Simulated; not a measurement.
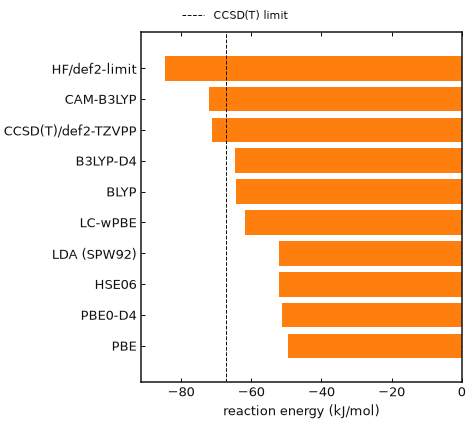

Electronic reaction energy of GaSi₂H₇O (O[SiH]([SiH3])[GaH2]) + SbH₃O ([OH][SbH2]) → GaSbH₄O ([GaH2][O][SbH2]) + Si₂H₆O (O[SiH2][SiH3]) (SMILES in brackets) at several levels (functionals in def2-TZVPP unless a basis is named), isolated molecules at PBE0-D4 triple-zeta geometries, minima by their frequencies, no zero-point or thermal terms. The line is frozen-core CCSD(T) at the basis limit (MP2 extrapolated from triple and quadruple zeta, plus CCSD(T) less MP2 in a smaller set). No dispersion term is added to CAM-B3LYP, BLYP, LC-wPBE, HSE06 and PBE. The distance of CCSD(T)/def2-TZVPP to the limit includes basis error. Core potentials past Kr. The limit lies 4.2 kJ/mol from CCSD(T)/def2-TZVPP, so the line itself is uncertain by a part of that.

Q: What do zero-point energy and temperature add?

A: Zero-point change −4.1 kJ/mol; at 298.15 K and 1 bar the CCSD(T) limit plus thermal terms gives an enthalpy of reaction of −72.9 and a free energy of −71.8 kJ/mol (harmonic PBE0-D4 modes, ideal gas).

Q: What range do the values span, the line included?

A: From −84.7 kJ/mol (HF/def2-limit) to −49.6 kJ/mol (PBE).

Caveats: no scalar relativity up to krypton; outer-core shells are correlated without core-valence functions, which makes the correlated values less sure; spin-orbit coupling is left out, and with Sb it can shift these values.
